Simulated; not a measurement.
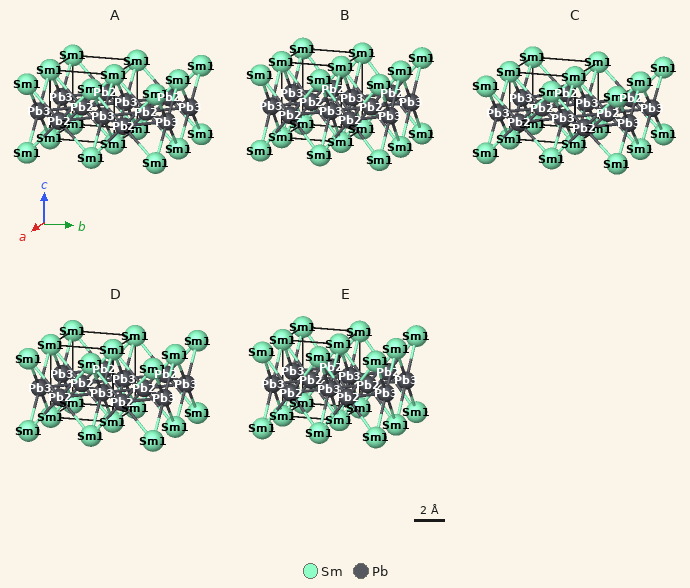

5 geometries from one relaxation of solid SmPb₂ (a generated structure, set up in P4/mmm) (coarse preliminary run), in shuffled order. A ball-and-stick model of the cell of the calculation, repeated 2 × 2 × 1 with one cell outlined, seen from a free direction.

Theory: DFT PBE, scalar-relativistic, plane waves, PAW; 4f electrons in the core of a trivalent norm-conserving potential. Settings: plane-wave cutoff 690 eV; k-point mesh 4 × 4 × 4; occupations gaussian; smearing width 0.1 eV; no spin polarisation; cell and atoms relaxed; force threshold 0.04 eV/Å; at most 70 steps.

Put them in the order of the run, from the start to the converged end.

E, B, D, A, C. They are steps 0, 1, 2, 3, 5, at +431 meV per atom, +196 meV per atom, +54.3 meV per atom, +8.3 meV per atom relative to the last. The energy falls by 431 meV per atom in 4 accepted moves (5 points after the start). All forces vanish by symmetry, so only the cell relaxes. The pressure goes from 11.24 to 0.19 GPa. At 1 point the geometry stayed and the basis and grid were re-selected for the new cell (energy shift of 4.2 meV per atom at most each time). The atoms keep their places relative to the cell (all moves are under 0.005 Å). The volume changes by +16.9 %, with a = b 4.067 → 4.686 Å (+15.2 %), c 5.266 → 4.636 Å (−12.0 %). Near-neighbour distances that change, for instance: Pb2–Pb3 2.876 → 3.313 Å, Sm1–Pb2 3.327 → 3.296 Å. The space group stays P4/mmm (No. 123). The run took 34 s on 1 thread of Arm Neoverse V1, with other jobs on the host, peak memory 0.42 GiB.

Limits of the set-up: the k-point mesh is coarse for a cell with partly filled bands.
